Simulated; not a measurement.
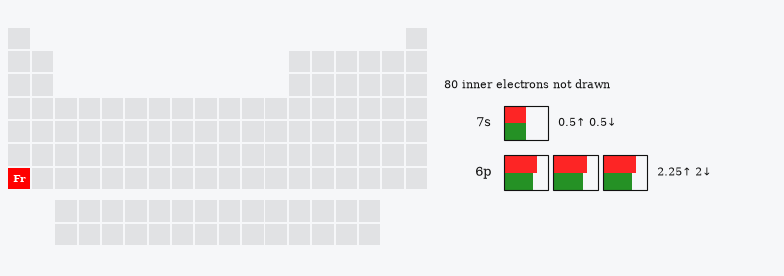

Fig. 1: Left, the place of francium in the periodic table; right, the outer shells as the input fills them: a box for each of the 2l + 1 orbitals, shaded by the share of the shell that is filled, up spin in the upper half and down spin in the lower, with the electron count at the right.

Atomic calculation for Fr (charge +1.75)

- system: Fr (charge +1.75), configuration [Hg] 7s0.5 7s0.5 6p2.25 6p2.
- method: scalar-relativistic Kohn-Sham, SCAN, spin-polarised, spherical densities, finite nucleus (a radial solver)

## What the run reported

- outcome: not converged
- total energy: 110322355765569.6094 hartree
- kinetic energy: −47281229110027.9062 hartree
- electron–nucleus energy: −2202160037.0842 hartree
- Hartree energy: 157608218852860.3125 hartree
- exchange–correlation energy: −2431817225.7021 hartree
- SCF iterations: 7
- hardware: 1 CPU thread, shared host

## Diagnosis

The run did not meet its convergence test in 7 iterations, so its last values are not results.

## Input file
```
Z 87
configuration [Hg] 7s0.5 7s0.5 6p2.25 6p2
relativity scalar-relativistic
functional scan,scan
spin polarised
nucleus finite rms 5.6951 fm
c 137.035999084
```

Energies in input and log are in hartree, lengths in bohr (the nuclear radius in fm).

## Output
```
Etot 110322355765569.61
Ekin -47281229110027.91
Encl -2202160037.084173
Eh 157608218852860.3
Exc -2431817225.7020645
err 6894485991.665174
it 7
```

Time and hardware: the run behind this lasted 0.33 s of wall time on one thread (processor not recorded).
